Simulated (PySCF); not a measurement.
**Geometry relaxation of CF$_{4}$**

CF$_{4}$, computed with PBE0/pcSseg-1 tight geometry optimisation and Hessian, gas phase (PySCF 2.14.0).

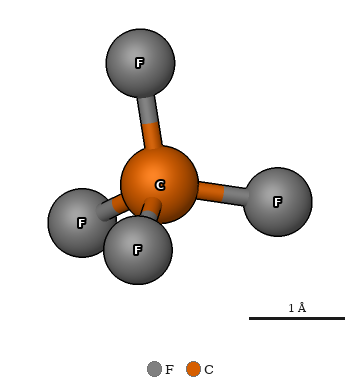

*The starting structure (ball-and-stick view, seen at a tilt).*

### The input
```
{"job": {"xc": "PBE0", "basis": "pcSseg-1", "grid": 2, "temperatures": [100, 500], "kind": "geom"}, "charge": 0, "multiplicity": 1}
F     -0.861757    -0.450995    -0.889466
C      0.006905     0.002269    -0.013725
F     -0.260979     1.259664     0.258416
F     -0.069163    -0.710145     1.087855
F      1.219483    -0.089382    -0.511822
```

The first line tells a small driver script what to run in PySCF; the rest is the geometry in Å.

Launch command:
```bash
OMP_NUM_THREADS=1 python <driver script> task.json out
```

### Log
```
step   0  E = -11892.6613417 eV  max force = 0.30369
step   1  E = -11892.6645039 eV  max force = 0.05296
step   2  E = -11892.6646064 eV  max force = 0.00138
step   3  E = -11892.6646064 eV  max force = 0.00138
step   4  E = -11892.6646065 eV  max force = 0.00099
harmonic wavenumbers (cm-1): 434.2 434.6 631.1 631.6 631.9 926.8 1310.8 1311.5 1312.1
```

### Trajectory as extended XYZ (Å, eV, eV/Å), 5 frames, from step=0 to step=4
```
5
Properties=species:S:1:pos:R:3:forces:R:3 step=0 energy=-11892.66134
F    -0.8618   -0.4510   -0.8895   -0.2093  -0.1113  -0.2107
C     0.0069    0.0023   -0.0137   -0.0027   0.0022  -0.0007
F    -0.2610    1.2597    0.2584   -0.0642   0.3037   0.0657
F    -0.0692   -0.7101    1.0879   -0.0157  -0.1717   0.2648
F     1.2195   -0.0894   -0.5118    0.2920  -0.0230  -0.1192
5
Properties=species:S:1:pos:R:3:forces:R:3 step=1 energy=-11892.66450
F    -0.8658   -0.4532   -0.8936    0.0361   0.0187   0.0377
C     0.0068    0.0023   -0.0138    0.0013  -0.0009   0.0004
F    -0.2622    1.2656    0.2597    0.0104  -0.0530  -0.0121
F    -0.0694   -0.7135    1.0929    0.0037   0.0307  -0.0459
F     1.2251   -0.0899   -0.5140   -0.0515   0.0045   0.0199
5
Properties=species:S:1:pos:R:3:forces:R:3 step=2 energy=-11892.66461
F    -0.8652   -0.4528   -0.8929    0.0004  -0.0006   0.0014
C     0.0068    0.0023   -0.0137   -0.0003   0.0002  -0.0001
F    -0.2620    1.2647    0.2595   -0.0001  -0.0009  -0.0006
F    -0.0694   -0.7130    1.0922    0.0011   0.0010  -0.0004
F     1.2243   -0.0898   -0.5137   -0.0011   0.0004  -0.0002
5
Properties=species:S:1:pos:R:3:forces:R:3 step=3 energy=-11892.66461
F    -0.8652   -0.4528   -0.8929    0.0004  -0.0006   0.0014
C     0.0068    0.0023   -0.0137   -0.0003   0.0002  -0.0001
F    -0.2620    1.2647    0.2595   -0.0001  -0.0009  -0.0006
F    -0.0694   -0.7130    1.0922    0.0011   0.0010  -0.0004
F     1.2243   -0.0898   -0.5137   -0.0011   0.0004  -0.0002
5
Properties=species:S:1:pos:R:3:forces:R:3 step=4 energy=-11892.66461
F    -0.8652   -0.4528   -0.8929   -0.0003  -0.0008   0.0007
C     0.0068    0.0023   -0.0137    0.0000   0.0000   0.0000
F    -0.2620    1.2647    0.2595   -0.0004   0.0000  -0.0004
F    -0.0694   -0.7130    1.0921    0.0010   0.0005   0.0004
F     1.2242   -0.0898   -0.5137   -0.0003   0.0003  -0.0007
```

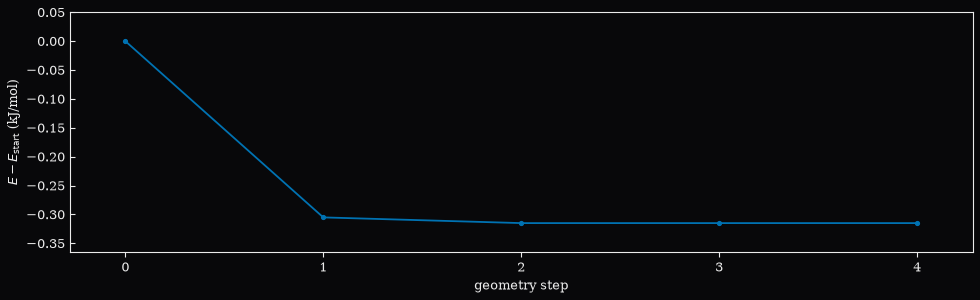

*Progress of the relaxation, step by step (steps are counted from 0).*

The largest moves after the best rigid fit, 0.005 Å, are those of F1, F3, F4 and F5. C stays in place. Among the contacts that change: C2–F3 1.314 → 1.319 Å. Over 4 geometry steps the energy falls by 0.32 kJ/mol. Largest force component: 0.3 eV/Å at the start, 0.00099 eV/Å at the end. (Atoms are counted from 1 in the order of the input.)

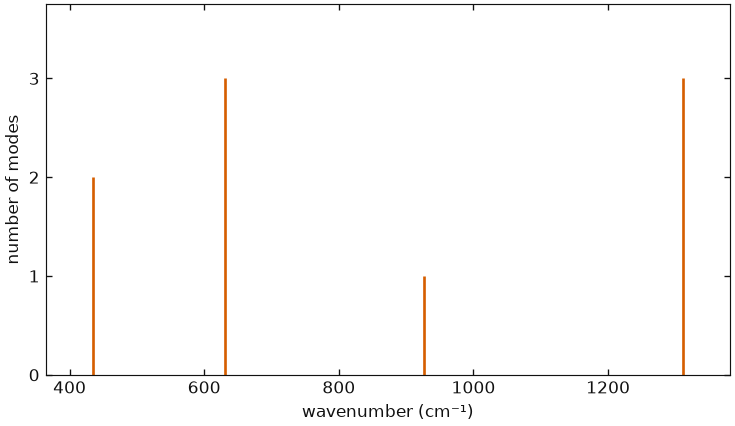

*Harmonic vibrational wavenumbers from the force constants; neighbouring modes closer than 4 cm⁻¹ are counted in one stick.*

9 modes from 434 to 1312 cm⁻¹, none imaginary.

### Results in brief

```tsv
quantity	value
outcome	converged
wavenumbers, lowest and highest	434 and 1312 cm⁻¹
hardware	1 CPU thread, shared host
wall time	52 s
peak memory	0.44 GiB
```

Hardware: one thread of AMD EPYC 9R45. The machine was shared with other jobs.
